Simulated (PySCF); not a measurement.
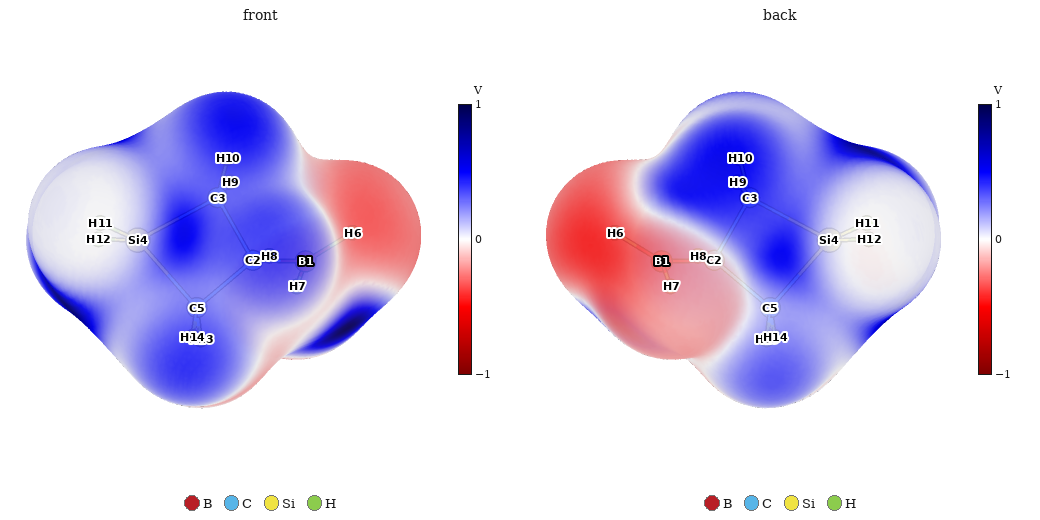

Figure. C$_{3}$H$_{9}$BSi (SMILES BC1C[SiH2]C1). The molecular electrostatic potential painted on the density surface at 0.001 e/bohr³, seen from the front and from behind; the colour scale runs from red (negative) to blue (positive).

Geometry: GFN2-xTB.

The calculation used PySCF 2.14.0, PBE0/pcSseg-1, SCF density, gas phase, non-relativistic.

The calculation's input:

```
{"job": {"kind": "nmr", "xc": "PBE0", "basis": "pcSseg-1"}, "charge": 0, "multiplicity": 1}
B      1.759560    -0.601662    -0.560278
C      0.416379    -0.682662     0.216325
C      0.324568     0.793309     0.747513
Si    -1.490188     0.906358     0.159477
C     -0.927470    -0.768813    -0.549001
H      2.770467    -0.749377     0.011804
H      1.772911    -0.292155    -1.689459
H      0.400210    -1.363905     1.067216
H      0.999056     1.465638     0.215352
H      0.551106     0.883251     1.806800
H     -2.472412     0.852476     1.245112
H     -1.807765     1.988173    -0.773443
H     -0.784719    -0.781637    -1.627843
H     -1.512381    -1.649468    -0.291739
```

Launched as:

```sh
OMP_NUM_THREADS=1 python probes_run.py task.json out
```

Question: Describe the electrostatic potential map.

Answer: The most negative region (about −0.4 V) lies over H6, the most positive (about +0.9 V) over B1 and Si4.

Question: How polar is the molecule by this calculation?

Answer: Its dipole moment is 0.82 D.

Cost: the PBE0/pcSseg-1 NMR shielding run behind this (14 atoms in its input) needed 32 s on one thread of Arm Neoverse N1, with a peak memory of 0.66 GiB. The host was shared, so the time is rough.
